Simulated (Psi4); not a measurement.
**Excited-state calculation of CH4NSi**

System: CH4NSi, multiplicity 2, SMILES C=N[SiH2].
Method: CIS/cc-pCVDZ, UHF (Psi4 1.11).

The geometry comes from this level: GFN2-xTB.

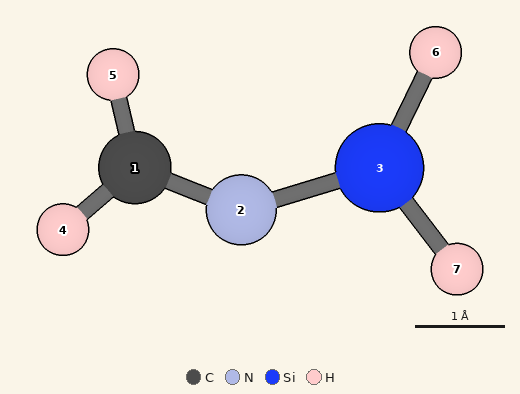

**Figure 1.** The input geometry (ball-and-stick view, seen on its broad side; atoms are numbered from 1 in the order of the input). Bond lengths as drawn: C–H 1.08 Å, C–N 1.30 Å, H–Si 1.45 to 1.46 Å and N–Si 1.64 Å.

The input (run.py)
```python
import psi4

psi4.set_memory('1600 MB')
psi4.set_num_threads(1)
psi4.core.set_output_file('ch4nsi.out', False)

m = psi4.geometry("""
0 2
C
N 1 1.29829
Si 2 1.642075 1 141.47035
H 1 1.079818 2 117.66638 3 179.60974
H 1 1.083288 4 117.62219 2 179.90442
H 3 1.457963 2 132.95955 1 -0.0312
H 3 1.445928 6 116.53648 2 179.78271
units angstrom
symmetry c1
""")

psi4.set_options({
    'basis': 'cc-pCVDZ',
    'reference': 'uhf',
    'scf_type': 'df',
    'tdscf_states': 3,
    'tdscf_tda': True,
})

E, wfn = psi4.energy('td-hf', return_wfn=True)
print(f'total energy {E:.8f} hartree = {E * 27.211386:.5f} eV')
```

Run on 1 thread of Intel Xeon (Sapphire Rapids), 64 GiB of memory available, shared host.

Launched with:
```bash
python run.py
```

What the program printed
```
=> Loading Basis Set <=

    Name: CC-PCVDZ
    Role: ORBITAL
    Keyword: BASIS

         ---------------------------------------------------------
                                   SCF
                              UHF Reference
                        1 Threads,   1525 MiB Core
         ---------------------------------------------------------

  ==> Geometry <==

    Molecular point group: c1
    Full point group: C1

    Geometry (in Angstrom), charge = 0, multiplicity = 2:

       Center              X                  Y                   Z               Mass
    ------------   -----------------  -----------------  -----------------  -----------------
         C            0.000118120759     0.540026461094    -1.652829056181    12.000000000000
         N            0.000118120759     0.540026461094    -0.354539056181    14.003074004430
         SI           0.000118120759    -0.482854151185     0.930033074394    27.976926534650
         H           -0.006395893419     1.496362617072    -2.154212779004     1.007825032230
         H            0.004582403872    -0.350458899198    -2.269699208017     1.007825032230
         H           -0.000462899959    -1.936461480153     1.042645262700     1.007825032230
         H           -0.004050262880     0.261127652422     2.169864305515     1.007825032230

  Running in c1 symmetry.

  Rotational constants: A =      2.37700  B =      0.19223  C =      0.17785 [cm^-1]
  Rotational constants: A =  71260.73635  B =   5763.02636  C =   5331.83503 [MHz]
  Nuclear repulsion =   94.134154928221605

  Charge       = 0
  Multiplicity = 2
  Electrons    = 31
  Nalpha       = 16
  Nbeta        = 15

  ==> Algorithm <==

  SCF Algorithm Type is DF.
  DIIS enabled.
  MOM disabled.
  Fractional occupation disabled.
  Guess Type is SAD.
  Energy threshold   = 1.00e-06
  Density threshold  = 1.00e-06
  Integral threshold = 1.00e-12

  ==> Primary Basis <==

  Basis Set: CC-PCVDZ
    Blend: CC-PCVDZ
    Number of shells: 39
    Number of basis functions: 83
    Number of Cartesian functions: 87
    Spherical Harmonics?: true
    Max angular momentum: 2

   => Loading Basis Set <=

    Name: (CC-PCVDZ AUX)
    Role: JKFIT
    Keyword: DF_BASIS_SCF

  ==> Integral Setup <==

  DFHelper Memory: AOs need 0.020 GiB; user supplied 1.118 GiB.
  SCF_SUBTYPE=INCORE selected. In-core MEM_DF algorithm will be used.
  Using in-core AOs.

  ==> MemDFJK: Density-Fitted J/K Matrices <==

    J tasked:                   Yes
    K tasked:                   Yes
    wK tasked:                   No
    Memory [MiB]:              1144
    Algorithm:                 Core
    Schwarz Cutoff:           1E-12
    Mask sparsity (%):       2.7871
    Fitting Condition:        1E-10

   => Auxiliary Basis Set <=

  Basis Set: (CC-PCVDZ AUX)
    Blend: DEF2-UNIVERSAL-JKFIT
    Number of shells: 112
    Number of basis functions: 352
    Number of Cartesian functions: 417
    Spherical Harmonics?: true
    Max angular momentum: 4

  Minimum eigenvalue in the overlap matrix is 8.5311559134E-03.
  Reciprocal condition number of the overlap matrix is 1.9194562529E-03.
    Using symmetric orthogonalization.

  ==> Pre-Iterations <==

  SCF Guess: Superposition of Atomic Densities via on-the-fly atomic UHF (no occupation information).

   -------------------------
    Irrep   Nso     Nmo
   -------------------------
     A         83      83
   -------------------------
    Total      83      83
   -------------------------

  ==> Iterations <==

                           Total Energy        Delta E     RMS |[F,P]|

   @DF-UHF iter SAD:  -382.69362577077914   -3.82694e+02   0.00000e+00
   @DF-UHF iter   1:  -383.38821240285921   -6.94587e-01   5.06459e-03 ADIIS/DIIS
   @DF-UHF iter   2:  -383.44975089442494   -6.15385e-02   3.82935e-03 ADIIS/DIIS
   @DF-UHF iter   3:  -383.49804438507448   -4.82935e-02   6.67529e-04 ADIIS/DIIS
   @DF-UHF iter   4:  -383.50431560074395   -6.27122e-03   4.31267e-04 ADIIS/DIIS
   @DF-UHF iter   5:  -383.50781901733779   -3.50342e-03   2.97942e-04 ADIIS/DIIS
   @DF-UHF iter   6:  -383.51040519846765   -2.58618e-03   1.33686e-04 ADIIS/DIIS
   @DF-UHF iter   7:  -383.51079510642182   -3.89908e-04   5.58125e-05 DIIS
   @DF-UHF iter   8:  -383.51086142835413   -6.63219e-05   3.26098e-05 DIIS
   @DF-UHF iter   9:  -383.51089511124906   -3.36829e-05   1.85120e-05 DIIS
   @DF-UHF iter  10:  -383.51090636406951   -1.12528e-05   6.70798e-06 DIIS
   @DF-UHF iter  11:  -383.51090727713836   -9.13069e-07   2.63721e-06 DIIS
   @DF-UHF iter  12:  -383.51090740507294   -1.27935e-07   6.97961e-07 DIIS
  Energy and wave function converged.

  ==> Post-Iterations <==

   @Spin Contamination Metric:   2.100185717E-01
   @S^2 Expected:                7.500000000E-01
   @S^2 Observed:                9.600185717E-01
   @S   Expected:                5.000000000E-01
   @S   Observed:                5.000000000E-01

    Orbital Energies [Eh]
    ---------------------

    Alpha Occupied:

       1A    -68.793040     2A    -15.550878     3A    -11.287984
       4A     -6.142875     5A     -4.257296     6A     -4.248282
       7A     -4.246649     8A     -1.177403     9A     -0.876693
      10A     -0.716424    11A     -0.636175    12A     -0.592279
      13A     -0.497275    14A     -0.471386    15A     -0.378641
      16A     -0.271206

    Alpha Virtual:

      17A      0.140490    18A      0.143166    19A      0.174175
      20A      0.212978    21A      0.247440    22A      0.300712
      23A      0.354172    24A      0.394253    25A      0.430575
      26A      0.450354    27A      0.488862    28A      0.520355
      29A      0.574385    30A      0.588933    31A      0.624082
      32A      0.696627    33A      0.706506    34A      0.811769
      35A      0.818588    36A      0.893923    37A      0.937023
      38A      0.969205    39A      1.083546    40A      1.154722
      41A      1.197136    42A      1.202426    43A      1.247051
      44A      1.405877    45A      1.421573    46A      1.519775
      47A      1.669409    48A      1.691916    49A      1.724755
      50A      1.730621    51A      1.744008    52A      1.876548
      53A      1.934373    54A      1.953117    55A      1.970595
      56A      2.021984    57A      2.182313    58A      2.261906
      59A      2.362864    60A      2.415436    61A      2.571799
      62A      2.617597    63A      2.695432    64A      2.943980
      65A      3.009120    66A      3.227993    67A      6.941185
      68A      7.185555    69A      7.455224    70A     10.460573
      71A     10.466499    72A     10.468116    73A     10.494707
      74A     10.504861    75A     11.562613    76A     19.954285
      77A     22.544101    78A     23.567523    79A     23.607392
      80A     26.628794    81A     30.603720    82A     30.724112
      83A     31.247723

    Beta Occupied:

       1A    -68.786908     2A    -15.568921     3A    -11.271400
       4A     -6.135277     5A     -4.243624     6A     -4.242037
       7A     -4.233915     8A     -1.200801     9A     -0.848152
      10A     -0.695067    11A     -0.629113    12A     -0.591396
      13A     -0.500831    14A     -0.493889    15A     -0.401106

    Beta Virtual:

      16A      0.076525    17A      0.170710    18A      0.171176
      19A      0.198634    20A      0.222701    21A      0.254638
      22A      0.306774    23A      0.370358    24A      0.402931
      25A      0.440417    26A      0.518562    27A      0.532968
      28A      0.547048    29A      0.582810    30A      0.627505
      31A      0.643948    32A      0.726972    33A      0.786011
      34A      0.811206    35A      0.828224    36A      0.903783
      37A      0.950150    38A      0.978516    39A      1.083651
      40A      1.119272    41A      1.197793    42A      1.216800
      43A      1.240338    44A      1.404380    45A      1.444643
      46A      1.506305    47A      1.671892    48A      1.688641
      49A      1.730096    50A      1.734484    51A      1.755972
      52A      1.879027    53A      1.931025    54A      1.956642
      55A      1.968004    56A      2.029410    57A      2.179937
      58A      2.250135    59A      2.347601    60A      2.407106
      61A      2.572600    62A      2.600053    63A      2.696355
      64A      2.944829    65A      2.997440    66A      3.224732
      67A      6.965930    68A      7.191053    69A      7.460508
      70A     10.464775    71A     10.471511    72A     10.472337
      73A     10.495792    74A     10.506104    75A     11.572812
      76A     19.966562    77A     22.564893    78A     23.571157
      79A     23.611268    80A     26.615717    81A     30.583575
      82A     30.719091    83A     31.243411

    Final Occupation by Irrep:
              A
    DOCC [    15 ]
    SOCC [     1 ]
    NA   [    16 ]
    NB   [    15 ]

  @DF-UHF Final Energy:  -383.51090740507294

   => Energetics <=

    Nuclear Repulsion Energy =             94.1341549282216050
    One-Electron Energy =                -715.3031790519975175
    Two-Electron Energy =                 237.6581167187029280
    Total Energy =                       -383.5109074050729987

  UHF NO Occupations:
  HONO-2 :   14  A 1.9947265
  HONO-1 :   15  A 1.8996153
  HONO-0 :   16  A 1.0000000
  LUNO+0 :   17  A 0.1003847
  LUNO+1 :   18  A 0.0052735
  LUNO+2 :   19  A 0.0016445
  LUNO+3 :   20  A 0.0010991

Computation Completed

Properties will be evaluated at   0.000000,   0.000000,   0.000000 [a0]

Properties computed using the SCF density matrix

 Multipole Moments:

 ------------------------------------------------------------------------------------
     Multipole            Electronic (a.u.)      Nuclear  (a.u.)        Total (a.u.)
 ------------------------------------------------------------------------------------

 L = 1.  Multiply by 2.5417464519 to convert [e a0] to [Debye]
 Dipole X            :          0.0052303           -0.0059288           -0.0006986
 Dipole Y            :          0.0956597           -0.5084199           -0.4127602
 Dipole Z            :          0.7444420           -1.1143471           -0.3699051
 Magnitude           :                                                    0.5542574

 ------------------------------------------------------------------------------------

	total time  =          1 seconds =       0.02 minutes

******************************************************************************************
**********                               WARNING                                **********
**********       The names of excited state variables changed between 1.5       **********
**********     and 1.6. For a quick solution, remove the symmetry specifier     **********
**********   from the variable name. For full details, see 'Notes on Psivars'   **********
**********                        in the documentation.                         **********
******************************************************************************************

         ---------------------------------------------------------
                         TDSCF excitation energies
         ---------------------------------------------------------

  ==> Options <==

     Residual threshold  : 1.0000e-04
     Initial guess       : denominators
     Reference           : UHF
     Solver type         : TDA (Davidson)

  ==> Requested Excitations <==

      3 singlet states with A symmetry

  ==> Seeking the lowest 3 singlet states with A symmetry

                         Generalized Davidson Solver

  ==> Options <==

    Max number of iterations        = 60
    Eigenvector tolerance           = 1.0000e-04
    Max number of expansion vectors = 600

  => Iterations <=
                           Max[D[value]]     Max[|R|]   # vectors
  DavidsonSolver iter   1:   1.84075e-01  1.41197e-01     12
  DavidsonSolver iter   2:   3.69693e-02  4.48856e-02     15
  DavidsonSolver iter   3:   1.62948e-03  1.64288e-02     18
  DavidsonSolver iter   4:   4.10452e-04  1.03218e-02     21
  DavidsonSolver iter   5:   1.28941e-04  4.55340e-03     24
  DavidsonSolver iter   6:   2.24991e-05  1.72334e-03     27
  DavidsonSolver iter   7:   2.90099e-06  8.89598e-04     30
  DavidsonSolver iter   8:   2.89300e-07  2.67042e-04     33
  DavidsonSolver iter   9:   1.90329e-08  6.96648e-05     35      Converged

******************************************************************************************
**********                               WARNING                                **********
**********  Length-gauge rotatory strengths are **NOT** gauge-origin invariant  **********
******************************************************************************************

                                    Excitation Energy         Total Energy        Oscillator Strength             Rotatory Strength
     #   Sym: GS->ES (Trans)        au              eV              au          au (length)    au (velocity)    au (length)    au (velocity)
    ---- -------------------- --------------- --------------- --------------- --------------- --------------- --------------- ---------------
     1        A->A (1 A)       0.13743         3.73955        -383.37348       0.0016          0.0000          0.0040          0.0020
     2        A->A (1 A)       0.16440         4.47364        -383.34650       0.0610          0.0024          0.0002         -0.0004
     3        A->A (1 A)       0.17154         4.66792        -383.33936       0.2089          0.0585         -0.0039         -0.0015

Contributing excitations
Only contributions with abs(coeff) > 1.00e-01 will be printed:

Excited State    1 (1 A):   0.13743 au   331.55 nm f = 0.0016
Alpha orbitals:
  Sums of squares: Xssq =  9.804283e-01
     11a (a) ->  18a (a)    0.146196 ( 2.137%)
     13a (a) ->  18a (a)    0.131830 ( 1.738%)
     15a (a) ->  18a (a)   -0.941744 (88.688%)
Beta orbitals:
  Sums of squares: Xssq =  1.957166e-02
     15a (b) ->  18a (b)   -0.123861 ( 1.534%)

Excited State    2 (1 A):   0.16440 au   277.14 nm f = 0.0610
Alpha orbitals:
  Sums of squares: Xssq =  9.743074e-01
     14a (a) ->  17a (a)   -0.104169 ( 1.085%)
     16a (a) ->  17a (a)    0.964609 (93.047%)
Beta orbitals:
  Sums of squares: Xssq =  2.569258e-02

Excited State    3 (1 A):   0.17154 au   265.61 nm f = 0.2089
Alpha orbitals:
  Sums of squares: Xssq =  9.696241e-01
     14a (a) ->  18a (a)   -0.104450 ( 1.091%)
     16a (a) ->  18a (a)   -0.966671 (93.445%)
Beta orbitals:
  Sums of squares: Xssq =  3.037592e-02
     14a (b) ->  16a (b)   -0.125203 ( 1.568%)

******************************************************************************************
**********                               WARNING                                **********
**********       The names of excited state variables changed between 1.5       **********
**********     and 1.6. For a quick solution, remove the symmetry specifier     **********
**********   from the variable name. For full details, see 'Notes on Psivars'   **********
**********                        in the documentation.                         **********
******************************************************************************************
```

Standard output
```
total energy -383.51090741 hartree = -10435.86334 eV
```

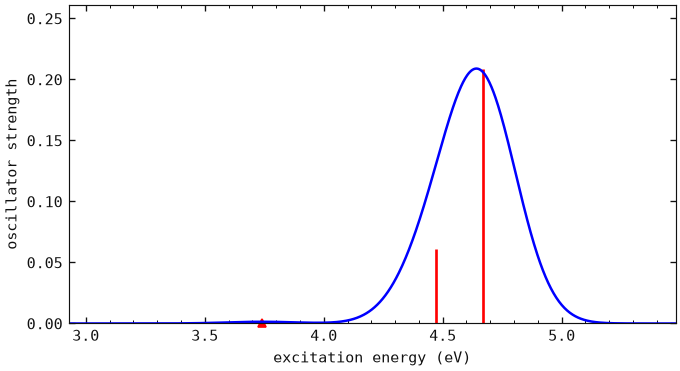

**Figure 2.** Computed excitations as sticks (degenerate states added up, dark ones marked on the axis), with a Gaussian envelope of 0.35 eV full width at half maximum, scaled to the tallest. Of the 3 states the lowest lies at 3.74 eV (f = 0.002); the strongest line is at 4.67 eV, or 266 nm (f = 0.209).

Summary

```json
{"quantity": "outcome", "value": "converged"}
{"quantity": "total energy", "value": "−383.510907 hartree"}
{"quantity": "basis functions", "value": "83"}
{"quantity": "⟨S²⟩", "value": "0.960"}
{"quantity": "lowest excitation", "value": "3.74 eV"}
{"quantity": "wall time", "value": "3.3 s"}
{"quantity": "peak memory", "value": "0.28 GiB"}
```

Notes

Also noted for this run: spin contaminated. ⟨S²⟩ is 0.96 against 0.75 for a pure state: the solution is spin-contaminated.
